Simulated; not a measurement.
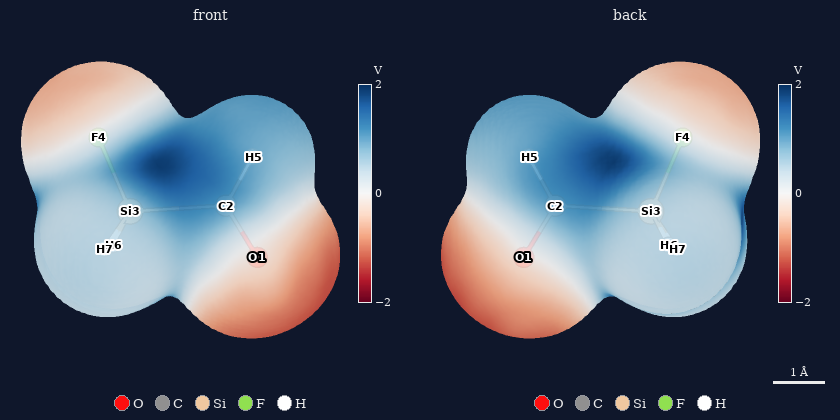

The picture shows: CH₃FOSi. The molecular electrostatic potential painted on the density surface at 0.002 e/bohr³, seen from the front and from behind; the colour scale runs from red (negative) to blue (positive).

Geometry: PBE0-D4/def2-TZVP.

The calculation used an electronic-structure code, RKS PBE0-D4/def2-TZVPP.

```yaml
atoms:
  - { symbol: O, position_ang: [0.5832, -1.7325, 0.8655] }
  - { symbol: C, position_ang: [0.1785, -1.1359, -0.1016] }
  - { symbol: Si, position_ang: [-0.1049, 0.7532, 0.0622] }
  - { symbol: F, position_ang: [-0.6389, 1.3412, -1.3263] }
  - { symbol: H, position_ang: [-0.0195, -1.6826, -1.0528] }
  - { symbol: H, position_ang: [-1.1224, 0.9904, 1.1110] }
  - { symbol: H, position_ang: [1.1852, 1.3981, 0.3961] }
```

> Describe the electrostatic potential map.

The most negative region (about −1.3 V) lies over O1, the most positive (about +1.8 V) over Si3. O1 is a likely acceptor of a hydrogen bond.

Time and hardware: the PBE0-D4/def2-TZVPP single point behind this (7 atoms in its input) took 1.8 s (wall time) on 2 threads of AMD EPYC 7B13. Command: `dft run in.yaml --threads 2 --pin off --events-out ev --progress --plain --max-ram 4352MiB`. The host was shared, so the time is rough. The program was a development build.
